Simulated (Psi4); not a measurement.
## Single-point calculation, with input and output: SiH₃O₄

SiH₃O₄, multiplicity 4, computed with PBE0/cc-pVDZ, UKS (Psi4 1.11).

The run did not end well. The geometry is that of the parent species in another charge or spin state. The geometry comes from this level: PBE0-D4/def2-TZVP.

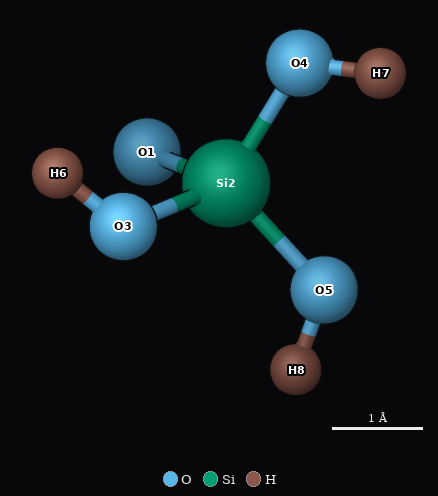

The structure as given in the input (ball-and-stick view, seen at a tilt; atoms are numbered from 1 in the order of the input). Bond lengths as drawn: H–O 0.96 Å and O–Si 1.62 to 1.66 Å.

**What the run reported**

- outcome: stopped at the time limit
- hardware: 1 thread of Intel Xeon @ 2.50GHz (Skylake/Cascade Lake), 12 GiB of memory available, shared host
- wall time: 2 min
- peak memory: 0.91 GiB

**Diagnosis**

The run was cut off by its time limit, so the output is incomplete.

**Input (h3o4si.in)**
```
memory 1.6 GB

molecule {
  0 4
  O     -2.67887575     0.46827413     2.25444327
  Si    -0.37000838     0.11092692     0.17196508
  O      2.11101305    -0.12717857     1.98383449
  O     -0.47224256     2.53053225    -1.70585577
  O     -0.50323407    -2.38766896    -1.60570029
  H      2.40259779     1.19619664     3.18740105
  H     -0.17763426     2.21683772    -3.46537977
  H     -0.31180481    -4.00773117    -0.82070806
  units bohr
  symmetry c1
}

set globals {
  basis                cc-pVDZ
  reference            uks
  puream               true
  scf_type             pk
  dft_radial_points    99
  dft_spherical_points 590
  maxiter              100
}

e_tot, wfn = energy("pbe0", return_wfn=True)
```

Launched with:
```bash
psi4 -i h3o4si.in -o h3o4si.out -n 1
```

**The program's output**
```
Psi4 1.11 release

   => Loading Basis Set <=

    Name: CC-PVDZ
    Role: ORBITAL
    Keyword: BASIS

         ---------------------------------------------------------
                                   SCF
                              UKS Reference
                        1 Threads,   1525 MiB Core
         ---------------------------------------------------------

  ==> Geometry <==

    Molecular point group: c1
    Full point group: C1

    Geometry (in Bohr), charge = 0, multiplicity = 4:

       Center              X                  Y                   Z               Mass
    ------------   -----------------  -----------------  -----------------  -----------------
         O           -2.330285227000     0.360410180102     2.059385435583    15.994914619570
         SI          -0.021417857000     0.003062970102    -0.023092754417    27.976926534650
         O            2.459603573000    -0.235042519898     1.788776655583    15.994914619570
         O           -0.123652037000     2.422668300102    -1.900913604417    15.994914619570
         O           -0.154643547000    -2.495532909898    -1.800758124417    15.994914619570
         H            2.751188313000     1.088332690102     2.992343215583     1.007825032230
         H            0.170956263000     2.108973770102    -3.660437604417     1.007825032230
         H            0.036785713000    -4.115595119898    -1.015765894417     1.007825032230

  Running in c1 symmetry.

  Rotational constants: A =      0.14695  B =      0.13831  C =      0.12494 [cm^-1]
  Rotational constants: A =   4405.42486  B =   4146.34926  C =   3745.55468 [MHz]
  Nuclear repulsion =  257.364163324537003

  Charge       = 0
  Multiplicity = 4
  Electrons    = 49
  Nalpha       = 26
  Nbeta        = 23

  ==> Algorithm <==

  SCF Algorithm Type is PK.
  DIIS enabled.
  MOM disabled.
  Fractional occupation disabled.
  Guess Type is SAD.
  Energy threshold   = 1.00e-06
  Density threshold  = 1.00e-06
  Integral threshold = 1.00e-12

  ==> Primary Basis <==

  Basis Set: CC-PVDZ
    Blend: CC-PVDZ
    Number of shells: 41
    Number of basis functions: 89
    Number of Cartesian functions: 94
    Spherical Harmonics?: true
    Max angular momentum: 2

  ==> DFT Potential <==

   => LibXC <=

    Version 7.1.2

   => Composite Functional: PBE0 <=

    PBE0 Hyb-GGA Exchange-Correlation Functional

    Deriv               =              1
    GGA                 =           TRUE
    Meta                =          FALSE

    Exchange Hybrid     =           TRUE
    MP2 Hybrid          =          FALSE

   => Exchange Functionals <=

    0.7500   Perdew, Burke & Ernzerhof

   => Exact (HF) Exchange <=

    0.2500               HF

   => Correlation Functionals <=

    1.0000   Perdew, Burke & Ernzerhof

   => LibXC Density Thresholds  <==

    XC_HYB_GGA_XC_PBEH:  1.00E-15

   => Molecular Quadrature <=

    Radial Scheme          =       TREUTLER
    Pruning Scheme         =           NONE
    Nuclear Scheme         =       TREUTLER

    Blocking Scheme        =         OCTREE
    BS radius alpha        =              1
    Pruning alpha          =              1
    Radial Points          =             99
    Spherical Points       =            590
    Total Points           =         444792
    Total Blocks           =           3187
    Max Points             =            256
    Max Functions          =             89
    Weights Tolerance      =       1.00E-15

  ==> Integral Setup <==

  Using in-core PK algorithm.
   Calculation information:
      Number of atoms:                   8
      Number of AO shells:              41
      Number of primitives:            153
      Number of atomic orbitals:        94
      Number of basis functions:        89

      Integral cutoff                 1.00e-12
      Number of threads:                 1

  Performing in-core PK
  Using 16044030 doubles for integral storage.
  We computed 360909 shell quartets total.
  Whereas there are 371091 unique shell quartets.

  ==> DiskJK: Disk-Based J/K Matrices <==

    J tasked:                  Yes
    K tasked:                  Yes
    wK tasked:                  No
    Memory [MiB]:              478
    Schwarz Cutoff:          1E-12

  Cached 50.0% of DFT collocation blocks in 0.447 [GiB].

  Minimum eigenvalue in the overlap matrix is 2.4949107200E-02.
  Reciprocal condition number of the overlap matrix is 6.3837379163E-03.
    Using symmetric orthogonalization.

  ==> Pre-Iterations <==

  SCF Guess: Superposition of Atomic Densities via on-the-fly atomic UHF (no occupation information).

   -------------------------
    Irrep   Nso     Nmo
   -------------------------
     A         89      89
   -------------------------
    Total      89      89
   -------------------------

  ==> Iterations <==

                        Total Energy        Delta E     RMS |[F,P]|

   @UKS iter SAD:  -591.06860627116953   -5.91069e+02   0.00000e+00
   @UKS iter   1:  -591.11685609632275   -4.82498e-02   1.16666e-02 DIIS/ADIIS
   @UKS iter   2:  -589.16940067066503    1.94746e+00   2.53717e-02 DIIS/ADIIS
   @UKS iter   3:  -591.43116366881600   -2.26176e+00   5.38958e-03 DIIS/ADIIS
   @UKS iter   4:  -591.44509678170277   -1.39331e-02   5.39871e-03 DIIS/ADIIS
   @UKS iter   5:  -591.55325024200135   -1.08153e-01   8.37135e-04 DIIS/ADIIS
   @UKS iter   6:  -591.55270701383461    5.43228e-04   9.82892e-04 DIIS/ADIIS
   @UKS iter   7:  -591.55630249741625   -3.59548e-03   8.83453e-05 DIIS
   @UKS iter   8:  -591.55644555314427   -1.43056e-04   7.11705e-05 DIIS
   @UKS iter   9:  -591.55656067498012   -1.15122e-04   6.28999e-05 DIIS
   @UKS iter  10:  -591.55668965945097   -1.28984e-04   8.34388e-05 DIIS
   @UKS iter  11:  -591.55673891424578   -4.92548e-05   8.34445e-05 DIIS
   @UKS iter  12:  -591.55681505849623   -7.61443e-05   8.50623e-05 DIIS
   @UKS iter  13:  -591.55650941714498    3.05641e-04   8.51761e-05 DIIS
   @UKS iter  14:  -591.55606883590292    4.40581e-04   9.26807e-05 DIIS
   @UKS iter  15:  -591.55599710501292    7.17309e-05   4.41200e-05 DIIS
   @UKS iter  16:  -591.55586825511102    1.28850e-04   5.64139e-05 DIIS
   @UKS iter  17:  -591.55579552232382    7.27328e-05   1.02458e-04 DIIS/ADIIS
   @UKS iter  18:  -591.55579999107431   -4.46875e-06   9.06486e-05 DIIS
   @UKS iter  19:  -591.55577470409025    2.52870e-05   8.38248e-05 DIIS
   @UKS iter  20:  -591.55577227158653    2.43250e-06   5.00281e-05 DIIS
   @UKS iter  21:  -591.55573205730991    4.02143e-05   8.28433e-05 DIIS
   @UKS iter  22:  -591.55580511622202   -7.30589e-05   1.42089e-05 DIIS
   @UKS iter  23:  -591.55580476980617    3.46416e-07   2.35356e-05 DIIS
   @UKS iter  24:  -591.55581766266869   -1.28929e-05   1.88695e-05 DIIS
   @UKS iter  25:  -591.55582389703409   -6.23437e-06   1.33476e-05 DIIS
   @UKS iter  26:  -591.55582697186776   -3.07483e-06   1.12554e-05 DIIS
   @UKS iter  27:  -591.55582600660352    9.65264e-07   9.86738e-06 DIIS
   @UKS iter  28:  -591.55582660605444   -5.99451e-07   1.04517e-05 DIIS
   @UKS iter  29:  -591.55582876238293   -2.15633e-06   7.09015e-06 DIIS
   @UKS iter  30:  -591.55582110584510    7.65654e-06   6.13215e-06 DIIS
   @UKS iter  31:  -591.55581141124514    9.69460e-06   1.21680e-05 DIIS
   @UKS iter  32:  -591.55580925818219    2.15306e-06   1.30822e-05 DIIS
```
